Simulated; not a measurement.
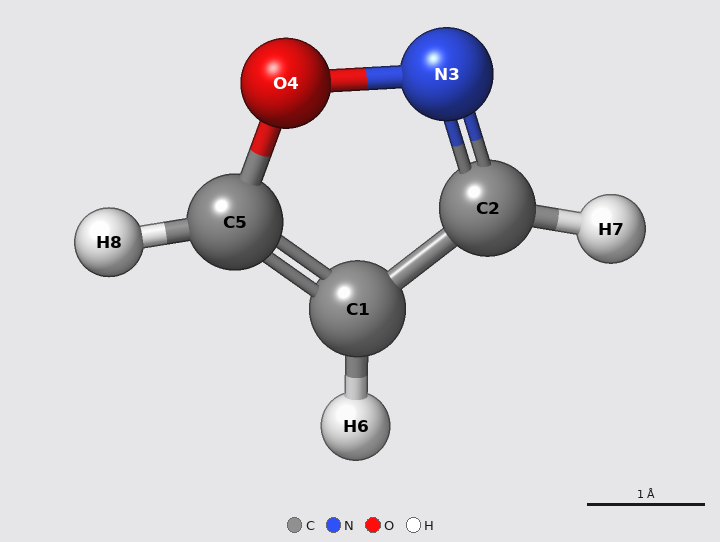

Numbered structure. The computed structure is the end point of a PBE-D4/def2-SVP optimisation. No frequency run is at hand to confirm it as a minimum.

What are the angles C2–C1–C5, C2–C1–H6, C5–C1–H6, C1–C2–N3, C1–C2–H7, N3–C2–H7, C2–N3–O4, N3–O4–C5, C1–C5–O4, C1–C5–H8, O4–C5–H8?

```
   angle  degrees
C2–C1–C5    102.8
C2–C1–H6    128.8
C5–C1–H6    128.4
C1–C2–N3    112.4
C1–C2–H7    128.8
N3–C2–H7    118.9
C2–N3–O4    105.3
N3–O4–C5    109.5
C1–C5–O4    110.2
C1–C5–H8    133.9
O4–C5–H8    115.9
```

Cost: the run behind this (8 atoms in its input) took 3.7 s of wall time on 4 threads of Arm Neoverse V2. The host was shared, so the time is rough. The program was a development build.
